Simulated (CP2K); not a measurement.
# C2H4GeO (SMILES OC#[C][GeH3]), run twice

Aim: energy and gradient of C2H4GeO at GFN2-xTB.

Program for the calculation: CP2K 2026.2.

2 further runs of the same task are left out: 2 set aside as unsound or not needed.

### 1 The molecule

The species is C2H4GeO (8 atoms), meant as a singlet with charge 0. SMILES: `OC#[C][GeH3]`. The shape comes from GFN2-xTB, which is rough for such elements, and wasn't checked as a minimum.

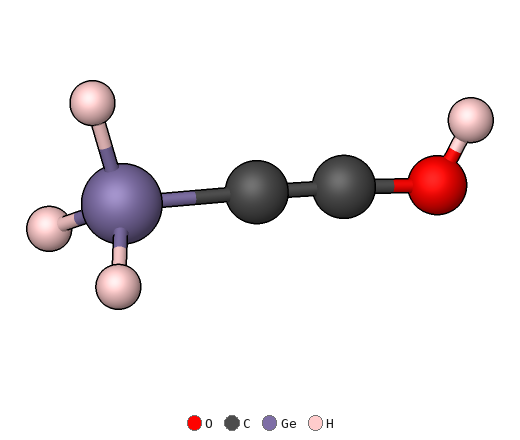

The structure, seen from a chosen angle (oxygen red, carbon dark grey, germanium purple, hydrogen pink).

### 2 First attempt

qs.inp reads:

```
&GLOBAL
    PROJECT qs
    RUN_TYPE ENERGY_FORCE
    PRINT_LEVEL MEDIUM
&END GLOBAL
&FORCE_EVAL
    METHOD Quickstep
    &DFT
        CHARGE 0
        MULTIPLICITY 1
        &QS
            METHOD B3LYP
            EPS_DEFAULT 1.0E-10
            &XTB
                GFN_TYPE TBLITE
                &TBLITE
                    METHOD GFN2
                &END TBLITE
                CHECK_ATOMIC_CHARGES F
            &END XTB
        &END QS
        &POISSON
            PERIODIC NONE
            POISSON_SOLVER ANALYTIC
        &END POISSON
        &SCF
            SCF_GUESS ATOMIC
            EPS_SCF 1.0E-06
            MAX_SCF 150
            ADDED_MOS 8
            &DIAGONALIZATION
                ALGORITHM STANDARD
            &END DIAGONALIZATION
            &MIXING
                METHOD DIRECT_P_MIXING
                ALPHA 0.4
            &END MIXING
            &SMEAR ON
                METHOD FERMI_DIRAC
                ELECTRONIC_TEMPERATURE [K] 300
            &END SMEAR
        &END SCF
        &PRINT
            &MOMENTS
                PERIODIC F
                REFERENCE COM
                MAX_MOMENT 1
            &END MOMENTS
            &MO ON
                ENERGIES T
                OCCUPATION_NUMBERS T
                NDIGITS 6
                &EACH
                    QS_SCF 0
                &END EACH
                ADD_LAST NUMERIC
            &END MO
            &HIRSHFELD OFF
            &END HIRSHFELD
        &END PRINT
    &END DFT
    &SUBSYS
        &CELL
            ABC [angstrom] 13.1 11.8 10.2
            PERIODIC NONE
        &END CELL
        &COORD
            O      2.630270     0.981730     0.056120
            C      1.411190     0.524350     0.025190
            C      0.299610     0.060730    -0.040170
            Ge    -1.415800    -0.706950    -0.119800
            H      2.674610     1.841310     0.490690
            H     -2.392970     0.261640     0.458560
            H     -1.771520    -0.990440    -1.539690
            H     -1.435400    -1.972360     0.669100
        &END COORD
        &TOPOLOGY
            &CENTER_COORDINATES
            &END CENTER_COORDINATES
        &END TOPOLOGY
    &END SUBSYS
    &PRINT
        &FORCES ON
        &END FORCES
    &END PRINT
&END FORCE_EVAL
```

Command:

```
$ OMP_NUM_THREADS=1 cp2k.psmp -i qs.inp > qs.out 2>&1
```

Output:

```text
*******************************************************************************
 *   ___                                                                       *
 *  /   \                                                                      *
 * [ABORT]                                                                     *
 *  \___/                   invalid value for enumeration:B3LYP                *
 *    |                                                                        *
 *  O/|                                                                        *
 * /| |                                                                        *
 * / \                                     input/input_enumeration_types.F:215 *
 *******************************************************************************

 ===== Routine Calling Stack =====

            6 val_create_parsing
            5 section_vals_parse
            4 section_vals_parse
            3 section_vals_parse
            2 section_vals_parse
            1 read_input

Program received signal SIGABRT: Process abort signal.

Backtrace for this error:
#0  0x5a22a7eff957 in ???
#1  0x5a22c87b4cac in __pthread_kill_implementation
#2  0x5a22c875bfb7 in raise
#3  0x5a22c8745d37 in abort
#4  0x5a22a85d2d83 in ???
#5  0x5a22a85d4297 in ???
#6  0x5a22a85d4497 in ???
#7  0x5a22a873226f in ???
#8  0x5a22a874183b in ???
#9  0x5a22a874367b in ???
#10  0x5a22a87438f7 in ???
#11  0x5a22a87438f7 in ???
#12  0x5a22a87438f7 in ???
#13  0x5a22a8019807 in ???
#14  0x5a22a8884e8b in ???
#15  0x5a22a8889d0b in ???
#16  0x5a22a7fa0db3 in ???
#17  0x5a22a7f9ef13 in ???
#18  0x5a22c8746573 in __libc_start_call_main
#19  0x5a22c8746657 in __libc_start_main_impl
#20  0x5a22a7f9f06f in ???
#21  0xffffffffffffffff in ???
```

Run time: 0.32 s. Hardware: 1 thread of Arm Neoverse N1, shared host; peak memory 0.13 GiB.

### 3 Reading the log

The program refused the input.

The telling line is `\___/                   invalid value for enumeration:B3LYP`. The cause is that the keyword for the method is given a word that it doesn't take.

### 4 Second attempt

run.inp reads:

```
&GLOBAL
  PROJECT run
  RUN_TYPE ENERGY_FORCE
  PRINT_LEVEL MEDIUM
&END GLOBAL

&FORCE_EVAL
  METHOD Quickstep
  &DFT
    CHARGE 0
    MULTIPLICITY 1
    &QS
      METHOD XTB
      EPS_DEFAULT 1.0E-10
      &XTB
        GFN_TYPE TBLITE
        &TBLITE
          METHOD GFN2
        &END TBLITE
        CHECK_ATOMIC_CHARGES F
      &END XTB
    &END QS
    &POISSON
      PERIODIC NONE
      POISSON_SOLVER ANALYTIC
    &END POISSON
    &SCF
      SCF_GUESS ATOMIC
      EPS_SCF 1.0E-06
      MAX_SCF 150
      ADDED_MOS 8
      &DIAGONALIZATION
        ALGORITHM STANDARD
      &END DIAGONALIZATION
      &MIXING
        METHOD DIRECT_P_MIXING
        ALPHA 0.4
      &END MIXING
      &SMEAR ON
        METHOD FERMI_DIRAC
        ELECTRONIC_TEMPERATURE [K] 300
      &END SMEAR
    &END SCF
    &PRINT
      &MOMENTS
        PERIODIC F
        REFERENCE COM
        MAX_MOMENT 1
      &END MOMENTS
      &MO ON
        ENERGIES T
        OCCUPATION_NUMBERS T
        NDIGITS 6
        &EACH
          QS_SCF 0
        &END EACH
        ADD_LAST NUMERIC
      &END MO
      &HIRSHFELD OFF
      &END HIRSHFELD
    &END PRINT
  &END DFT
  &SUBSYS
    &CELL
      ABC [angstrom] 13.1 11.8 10.2
      PERIODIC NONE
    &END CELL
    &COORD
      O      2.630270     0.981730     0.056120
      C      1.411190     0.524350     0.025190
      C      0.299610     0.060730    -0.040170
      Ge    -1.415800    -0.706950    -0.119800
      H      2.674610     1.841310     0.490690
      H     -2.392970     0.261640     0.458560
      H     -1.771520    -0.990440    -1.539690
      H     -1.435400    -1.972360     0.669100
    &END COORD
    &TOPOLOGY
      &CENTER_COORDINATES
      &END CENTER_COORDINATES
    &END TOPOLOGY
  &END SUBSYS
  &PRINT
    &FORCES ON
    &END FORCES
  &END PRINT
&END FORCE_EVAL
```

Command:

```
$ OMP_NUM_THREADS=1 cp2k.psmp -i run.inp > run.out 2>&1
```

Output:

```text
CP2K| version string:                                       CP2K version 2026.2
[...]
 GLOBAL| Method name                                                        CP2K
[...]
 GLOBAL| Run type                                                   ENERGY_FORCE
[...]
                             - Atoms:                                          8
[...]
                             - Spherical basis functions:                     25
[...]
 Number of electrons:                                                         22
[...]
  *** SCF run converged in    14 steps ***
[...]
  Fermi energy:                                                -0.21933595670535
[...]
 TB_DIPOLE| Moment [Debye]          0.22376913       1.31839237       0.64959985
 TB_DIPOLE| Derivative [a.u.]       0.00000000       0.00000000       0.00000000
[...]
 ENERGY| Total FORCE_EVAL ( QS ) energy [hartree]            -12.225806229731695
 FORCES| Atomic forces [hartree/bohr]
 FORCES|   Atom     x               y               z               |f|
 FORCES|      1 -1.97254487E-04  4.57090406E-05  7.60107283E-05   2.16278247E-04
 FORCES|      2  1.15974328E-04  8.61461990E-05 -1.93326063E-04   2.41342452E-04
 FORCES|      3  1.87092232E-04 -1.30327908E-04  2.06609216E-04   3.07695036E-04
 FORCES|      4 -6.72316894E-05  5.50557795E-05 -9.42162524E-05   1.28171530E-04
 FORCES|      5 -6.15858232E-05 -6.99255797E-05 -2.95039980E-05   9.77388675E-05
 FORCES|      6  7.24881858E-05 -6.61114448E-06  2.76883614E-05   7.78774015E-05
 FORCES|      7 -9.66715154E-06  1.55578398E-05 -4.78807708E-05   5.12646897E-05
 FORCES|      8 -3.98155948E-05  4.39577294E-06  5.46187784E-05   6.77334139E-05
 FORCES| Sum     4.02035718E-17  5.28955135E-17  6.59330446E-17
 FORCES| Total atomic force                                       9.36025048E-17
[...]
```

Run time: 0.42 s. Hardware: 1 thread of Arm Neoverse N1, shared host; peak memory 0.14 GiB.

### 5 Outcome

Level: GFN2-xTB.

| quantity | value |
| --- | --- |
| total energy | -12.22581 Eh |
| dipole moment (from atomic charges alone) | 1.49 D |
| HOMO energy | -10.65 eV |
| LUMO energy | -5.07 eV |
| HOMO–LUMO gap | 5.58 eV |
| largest force on an atom | 0.016 eV/Å |

The dipole comes from point charges on the atoms alone, without atomic dipoles, so it is partial.
